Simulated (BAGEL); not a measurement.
# CH2GaNO (GaH2(NCO)): HF/STO-3G (density fitting with qzvpp-jkfit)

Aim: the energy change on altering one bond length of CH2GaNO (GaH2(NCO)) at HF/STO-3G (density fitting with qzvpp-jkfit), from 2 runs. 

The calculation is run with BAGEL 1.2.2.

8 further runs of the same task are left out: 6 that didn't finish, 2 set aside as unsound or not needed.

### 1 The molecule

CH2GaNO has 6 atoms, charge 0, and is taken as a singlet. SMILES: `[H][Ga]([H])[N]=C=O`. The shape comes from GFN2-xTB, which is rough for such elements, and wasn't checked as a minimum.

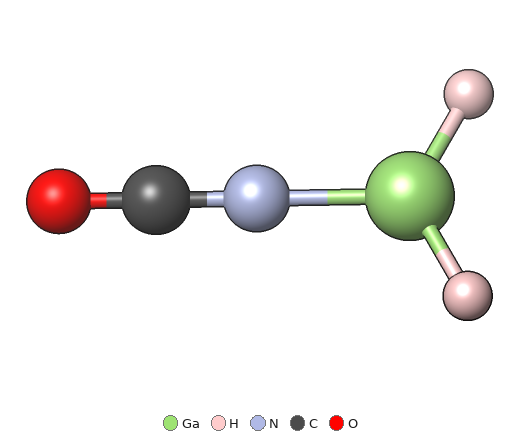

Viewed from a chosen angle; gallium green, hydrogen pink, nitrogen light blue, carbon dark grey, oxygen red.

### 2 The energy at HF/STO-3G (density fitting with qzvpp-jkfit)

Input file calc.json:

```json
{ "bagel" : [

{
  "title" : "molecule",
  "basis" : "sto-3g",
  "df_basis" : "qzvpp-jkfit",
  "angstrom" : "true",
  "geometry" : [
    { "atom" : "Ga", "xyz" : [       0.634050,       1.100680,      -0.000710 ] },
    { "atom" : "H", "xyz" : [       2.176110,       1.007170,       0.048140 ] },
    { "atom" : "H", "xyz" : [      -0.210390,       2.394530,      -0.031980 ] },
    { "atom" : "N", "xyz" : [      -0.282780,      -0.472230,      -0.021410 ] },
    { "atom" : "C", "xyz" : [      -0.872970,      -1.513430,      -0.004830 ] },
    { "atom" : "O", "xyz" : [      -1.444020,      -2.516730,       0.010780 ] }
  ]
},

{ "title" : "hf", "charge" : 0 },

{ "title" : "print", "file" : "orbitals.molden", "orbitals" : "true" }

]}
```

The run is started by

```bash
BAGEL_NUM_THREADS=1 BAGEL calc.json > calc.out
```

The log of the run:

```text
* using 1 threads per process

  ===============================================================
  ===============================================================

  *** Geometry ***

  { "atom" : "Ga", "xyz" : [      1.198181,      2.079984,     -0.001342 ] },
  { "atom" : "H", "xyz" : [      4.112252,      1.903275,      0.090971 ] },
  { "atom" : "H", "xyz" : [     -0.397579,      4.525006,     -0.060433 ] },
  { "atom" : "N", "xyz" : [     -0.534377,     -0.892385,     -0.040459 ] },
  { "atom" : "C", "xyz" : [     -1.649674,     -2.859968,     -0.009127 ] },
  { "atom" : "O", "xyz" : [     -2.728802,     -4.755930,      0.020371 ] },

  Number of auxiliary basis functions:      531

  Since a DF basis is specified, we compute 2- and 3-index integrals:
    o Being stored without compression. Storage requirement is 0.005 GB

  Number of basis functions:       35
  Number of electrons      :       54

    * METHOD: MOLECULE                             0.21

  *** RHF ***

  === Nuclear Repulsion ===
   207.5974570680

      * DIIS with orbital gradients will be used.

  === RHF iteration (sto-3g) ===
      0      -2066.92199366          0.01716354           0.03
      1      -2067.00057697          0.00841693           0.03
      2      -2067.02009128          0.00110294           0.03
      3      -2067.02082295          0.00075211           0.03
      4      -2067.02108487          0.00021466           0.03
      5      -2067.02117441          0.00011221           0.03
      6      -2067.02120293          0.00006534           0.03
      7      -2067.02121304          0.00004284           0.03
      8      -2067.02121937          0.00001856           0.03
      9      -2067.02122042          0.00000839           0.03
     10      -2067.02122051          0.00000515           0.03
     11      -2067.02122053          0.00000262           0.03
     12      -2067.02122054          0.00000144           0.03
     13      -2067.02122055          0.00000072           0.03
     14      -2067.02122055          0.00000051           0.03
     15      -2067.02122055          0.00000037           0.03
     16      -2067.02122055          0.00000024           0.03
     17      -2067.02122055          0.00000017           0.03
     18      -2067.02122055          0.00000011           0.03
     19      -2067.02122055          0.00000007           0.03
     20      -2067.02122055          0.00000005           0.03
     21      -2067.02122055          0.00000003           0.03
     22      -2067.02122055          0.00000002           0.03
     23      -2067.02122055          0.00000002           0.03
     24      -2067.02122055          0.00000001           0.03
     25      -2067.02122055          0.00000001           0.03
    * SCF iteration converged.

    * Permanent dipole moment:
           (   -0.441533,    -0.758740,    -0.001647) a.u.

    * METHOD: HF                                   0.90

    * METHOD: PRINT                                0.00

  ===============================================================
```

Run time: 1.2 s. Hardware: 1 thread of Arm Neoverse V1, shared host.

### 3 The distorted shape

Input file calc.json:

```json
{ "bagel": [

{
  "title": "molecule",
  "basis": "sto-3g",
  "df_basis": "qzvpp-jkfit",
  "angstrom": "true",
  "geometry": [
    { "atom": "Ga", "xyz": [       0.719700,       1.251161,      -0.003051 ] },
    { "atom": "H", "xyz": [       2.261760,       1.157651,       0.045799 ] },
    { "atom": "H", "xyz": [      -0.124740,       2.545011,      -0.034321 ] },
    { "atom": "N", "xyz": [      -0.197130,      -0.321749,      -0.023751 ] },
    { "atom": "C", "xyz": [      -0.787320,      -1.362949,      -0.007171 ] },
    { "atom": "O", "xyz": [      -1.444020,      -2.516730,       0.010780 ] }
  ]
},

{ "title": "hf" },

{ "title": "print", "file": "orbitals.molden", "orbitals": "true" }

]}
```

The run is started by

```bash
BAGEL_NUM_THREADS=1 BAGEL calc.json > calc.out
```

The log of the run:

```text
* using 1 threads per process

  ===============================================================
  ===============================================================

  *** Geometry ***

  { "atom" : "Ga", "xyz" : [      1.360036,      2.364352,     -0.005766 ] },
  { "atom" : "H", "xyz" : [      4.274107,      2.187643,      0.086548 ] },
  { "atom" : "H", "xyz" : [     -0.235724,      4.809374,     -0.064857 ] },
  { "atom" : "N", "xyz" : [     -0.372522,     -0.608017,     -0.044883 ] },
  { "atom" : "C", "xyz" : [     -1.487819,     -2.575600,     -0.013551 ] },
  { "atom" : "O", "xyz" : [     -2.728802,     -4.755930,      0.020371 ] },

  Number of auxiliary basis functions:      531

  Since a DF basis is specified, we compute 2- and 3-index integrals:
    o Being stored without compression. Storage requirement is 0.005 GB

  Number of basis functions:       35
  Number of electrons      :       54

    * METHOD: MOLECULE                             0.21

  *** RHF ***

  === Nuclear Repulsion ===
   202.5565975786

      * DIIS with orbital gradients will be used.

  === RHF iteration (sto-3g) ===
      0      -2066.85991758          0.02039813           0.03
      1      -2066.92068981          0.01752629           0.03
      2      -2066.99667413          0.00317145           0.03
      3      -2066.99984928          0.00109124           0.03
      4      -2067.00066158          0.00031724           0.03
      5      -2067.00079265          0.00012886           0.03
      6      -2067.00082232          0.00007212           0.03
      7      -2067.00083272          0.00005042           0.03
      8      -2067.00084123          0.00001974           0.03
      9      -2067.00084230          0.00001166           0.03
     10      -2067.00084249          0.00000827           0.03
     11      -2067.00084262          0.00000371           0.03
     12      -2067.00084264          0.00000122           0.03
     13      -2067.00084264          0.00000059           0.03
     14      -2067.00084264          0.00000033           0.03
     15      -2067.00084264          0.00000019           0.03
     16      -2067.00084264          0.00000013           0.03
     17      -2067.00084264          0.00000011           0.03
     18      -2067.00084264          0.00000007           0.03
     19      -2067.00084264          0.00000004           0.03
     20      -2067.00084264          0.00000003           0.03
     21      -2067.00084264          0.00000001           0.03
     22      -2067.00084264          0.00000001           0.03
    * SCF iteration converged.

    * Permanent dipole moment:
           (   -0.682207,    -1.180448,     0.002253) a.u.

    * METHOD: HF                                   0.81

    * METHOD: PRINT                                0.00

  ===============================================================
```

Wall time 1.1 s (1 thread of Arm Neoverse V1, shared host).

### 4 Results

At HF/STO-3G (density fitting with qzvpp-jkfit):

| quantity | value |
| --- | --- |
| first shape: total energy | -2067.02122 Eh |
| first shape: dipole moment | 2.23 D |
| first shape: HOMO energy | -7.34 eV |
| first shape: LUMO energy | 4.30 eV |
| first shape: HOMO–LUMO gap | 11.64 eV |
| distorted shape: total energy | -2067.00084 Eh |
| distorted shape: dipole moment | 3.47 D |
| distorted shape: HOMO energy | -7.38 eV |
| distorted shape: LUMO energy | 3.83 eV |
| distorted shape: HOMO–LUMO gap | 11.22 eV |
| energy change with the C5–O6 bond stretched from 1.155 to 1.328 Å | 0.555 eV |

In words: With the C5–O6 bond stretched from 1.155 to 1.328 Å the energy rises by 0.55 eV (53.5 kJ/mol). The first shape isn't relaxed at this level, so the change isn't measured from a minimum. The minimal basis adds a large error of its own.
